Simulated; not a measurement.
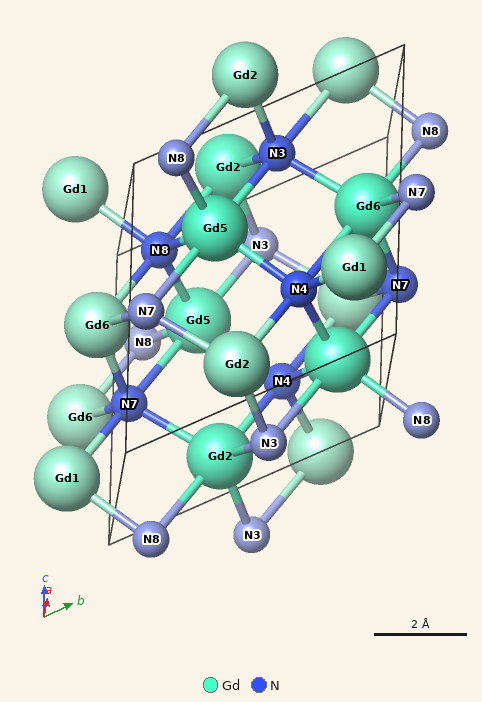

*The input geometry (ball-and-stick view of the reduced cell, seen at an oblique angle; neighbours outside the cell are drawn fainter; atoms are numbered from 1 in the order of the input). An atom can appear more than once, as a periodic image.*

# Single-point calculation, with input and output: GdN

GdN (P6₃mc, 8 atoms in the cell), set up with DFT PBE, scalar-relativistic, plane waves, PAW.

The structure was built on a prototype by a generator; it need not be a known phase. It belongs to a series of runs on one base structure; here: antiferromagnetic, doubled cell, propagation vector (0, 1/2, 1/2).

Input file:
```yaml
crystal:
  lattice:
    - [4.062659288, 0.0, 0.0]
    - [-2.031329644, 3.5183661503, 5.0658774164]
    - [0.0, 0.0, 10.1317548328]
  atoms:
    - { symbol: Gd, position: [0.6666666667, 0.3333333333, 0.8582231418], spin: 7.0 }
    - { symbol: Gd, position: [0.3333333333, 0.6666666667, 0.9415564752], spin: 7.0 }
    - { symbol: "N", position: [0.6666666667, 0.3333333333, 0.1210435248] }
    - { symbol: "N", position: [0.3333333333, 0.6666666667, 0.7043768582] }
    - { symbol: Gd, position: [0.6666666667, 0.3333333333, 0.3582231418], spin: -7.0 }
    - { symbol: Gd, position: [0.3333333333, 0.6666666667, 0.4415564752], spin: -7.0 }
    - { symbol: "N", position: [0.6666666667, 0.3333333333, 0.6210435248] }
    - { symbol: "N", position: [0.3333333333, 0.6666666667, 0.2043768582] }
basis:
  ecutwfc: 420
  ecutrho_ratio: 4
kpoints:
  mp_grid: { grid: [10, 10, 10] }
hamiltonian:
  xc: pbe
scf:
  occupations: { method: gaussian, width: 0.05 }
output:
  forces: true
  stress: true
  eigenvalues: true
  populations: true
magnetization:
  spin_polarized: true
```

Launch command:
```bash
dft run input.yaml --threads 2 --pin off --max-ram 2662MiB --backend cpu --events-out ev --progress --plain --runs-dir out
```

Log:
```
Gd: projections on atomic orbitals take those of the free atom [Kr 4d10] 4f7 5s2 5p6 5d1 6s2, of charge +0.00 (hamiltonian.pseudopotentials.projection_atoms); the dataset's partial waves leave at most 2.5e-4 of an orbital's norm unspanned inside its sphere
Engine: dft, aarch64-unknown-linux-gnu
Pseudopotentials: kind: paw
Pseudopotential: Gd, paw, valence charge 18, recommended cutoff 420 eV (normal), Gd.paw
Pseudopotential: N, paw, valence charge 5, recommended cutoff 420 eV (normal), N.paw
Functional definition: PBE
  parameter kappa = 0.804
  parameter beta = 0.06672455060314922
  exchange = pbe_x(kappa = kappa, mu = beta*pi^2/3)
  correlation = pbe_c(beta = beta)
name one with --spill-dir DIR, on a local disk that has 601.0 MiB free on top of a fifth of its size, which is kept free (a 1 TiB disk: 205.39 GiB free)
with nothing else changed it takes a maximum of at least 2.93 GiB, with nothing to spare, and 3.22 GiB leaves up to a tenth: --max-ram 3.22GiB where that set the maximum, else more of the term that did, and with no share typed, where 3.22 GiB is over 0.88 of the host's memory or its container's limit, a share of 0.88 or more that holds the maximum too (--max-ram-frac F), where one does; The budget is ten elevenths of this run's memory maximum, which was set by `override`, `--max-ram`. Only more of that lifts it, as far as the next of its terms, where there is one: `probe`, the memory found free on the host or within its container's limit (plus what this process already holds); `hard-limit-fraction`, `--max-ram-frac`'s share of the host's memory or its container's limit, at most the whole. Or run on fewer --threads (every phase holds memory for each worker), or reduce the deck (k-points, bands, cutoff, basis.xc_grid; a resume cannot: its deck is fixed); --dry-run prints the memory plan (there is none under scf.eigensolver.kind: dense, nor of a phonons: deck that is refused for the q-mesh of its integrals; under relax.cell it leaves out what runs after the relaxation; the manual's page Python interface lists what else it leaves out, under The engine at run.memory_plan())
```

Outcome:

- outcome: refused by the program
- space group (tolerance 0.01 Å): P6₃mc (186)
- hardware: 2 threads of Arm Neoverse V2, 24 GiB of memory available, shared host

What went wrong:

The program refused the input: “memory limit exceeded: the `scf loop` phase needs 2.93 GiB against the run's memory maximum of 2.60 GiB; largest carriers: wavefunctions 1.71 GiB, unmodelled-tail allowance 0.30 GiB, open shells' solve in a pass 0.30 GiB, open shells' way back 0.26 GiB, non-local projections 0.13 GiB …”

Cost: the PBE single point behind this (8 atoms in its input) lasted 5.1 s of wall time on 2 threads of Arm Neoverse V2. The machine was shared, so the time is rough. The program was a development build.
